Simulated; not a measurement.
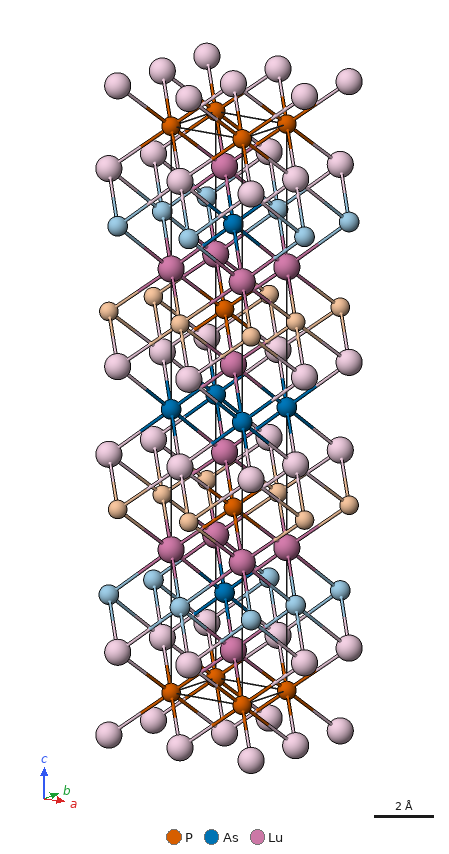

We look at a ball-and-stick model of the crystal slightly off an axis. The edges of the conventional unit cell are marked. Every bond is drawn to its end, so some atoms lie outside the box, in fainter colours.

Lu2AsP, space group R-3m (No. 166), a = 3.958 Å, b = 3.958 Å, c = 19.393 Å, α = 90.00°, β = 90.00°, γ = 120.00°. Source of the structure: a structure type filled with these elements by a generator (whether the compound takes this form wasn't checked). Earlier steps of the study may have refined or changed the cell and positions. It was run through an electronic-structure code as a DFT input.

This one geometry was computed with an electronic-structure code (DFT, plane waves, PAW) at three levels of theory: PBE, PBE with spin-orbit coupling and r2SCAN. It was relaxed beforehand with r2SCAN.

Question: How does the band gap change with the level of theory?

Answer: All levels give a metal.

Question: Collect the results in a table.

Answer:
| level | cutoff (eV) | k-mesh of the run's cell | gap (eV) | pressure (GPa) |
| --- | --- | --- | --- | --- |
| PBE | 420 | 8×8×8 | metal | 0.6 |
| PBE with spin-orbit coupling | 420 | 8×8×8 | metal | 0.2 |
| r2SCAN | 500 | 8×8×8 | metal | 0.0 |

Gaps are taken on the k-mesh, the band path or extra points of each run.

Cost: 3 timed runs behind this (inputs of 4 atoms) took 26 s to 3 min of wall time each, on 2 threads of Intel Xeon at 2.5 GHz (Skylake/Cascade Lake). Of these: PBE band structure, 26 s; r2SCAN single point, 41 s. The times give a sense of scale, and aren't a controlled comparison. The hosts were shared, and the program was a development build.
